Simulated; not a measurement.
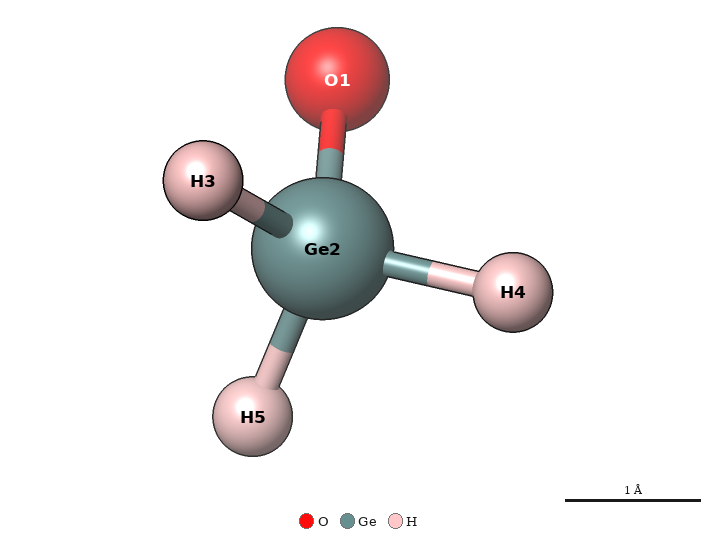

The picture comes from a calculation with the program.

Orthographic view. Distant atoms are faded towards the background colour. Charge 0, doublet. Geometry: atoms displaced at random (about 0.1 Å) from a stationary point of GFN2-xTB.

Write a Z-matrix (Å, degrees) in the order of the atom numbers, with these reference atoms: 2 to 1; 3 to 2, 1; 4 to 2, 3, 1; 5 to 2, 4, 3.

```
O  
Ge   1   1.677
H    2   1.543   1   106.8
H    2   1.522   3   112.0   1   117.4
H    2   1.436   4   104.7   3  -118.5
```

The CCSD(T)/def2-TZVPP run behind this (5 atoms in its input) took 3.4 min on 4 threads (processor not recorded). The program was a development build.
